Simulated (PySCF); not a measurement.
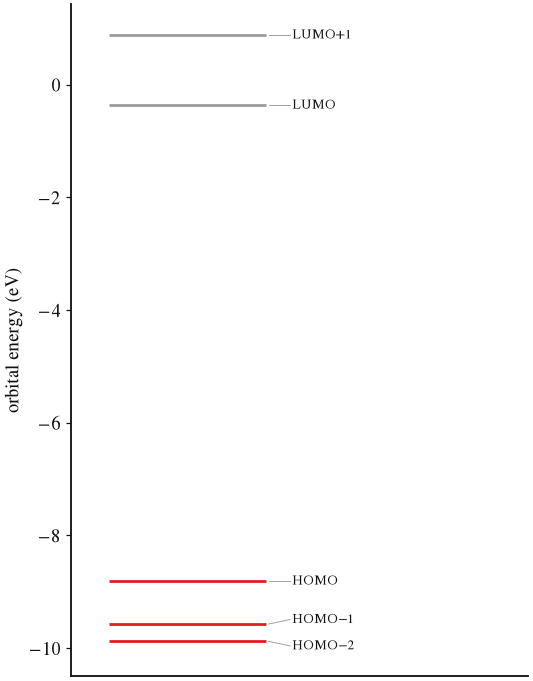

Kohn-Sham orbital energies near the frontier, CAM-B3LYP/def2-SVPD in PySCF, at a GFN2-xTB geometry (no frequency check), isolated molecule; empty levels in grey, levels within 0.03 eV side by side.

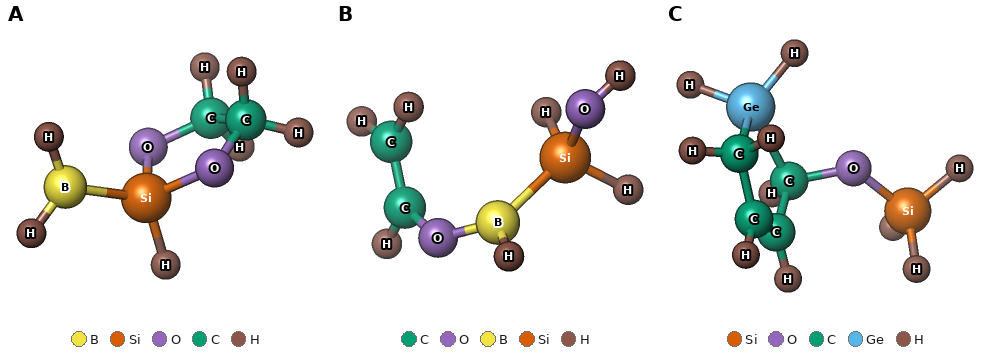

### Which molecule has this level scheme? The candidates are drawn in the second picture.

Structure B, C₂H₇BO₂Si, SMILES C=COB[SiH2]O. HOMO −8.81 eV, LUMO −0.37 eV, separation 8.44 eV.

Known limits of this run: the tight-binding geometry is rougher than a DFT one and adds to the error; one conformer of a flexible molecule; empty levels above zero depend strongly on the basis.

Timing: 3 timed runs behind this (TDDFT CAM-B3LYP/def2-SVPD; inputs of 13 to 17 atoms) took 60 s to 3.8 min of wall time each, on one thread of Intel Xeon at 2.5 GHz. The hosts were shared with other jobs.
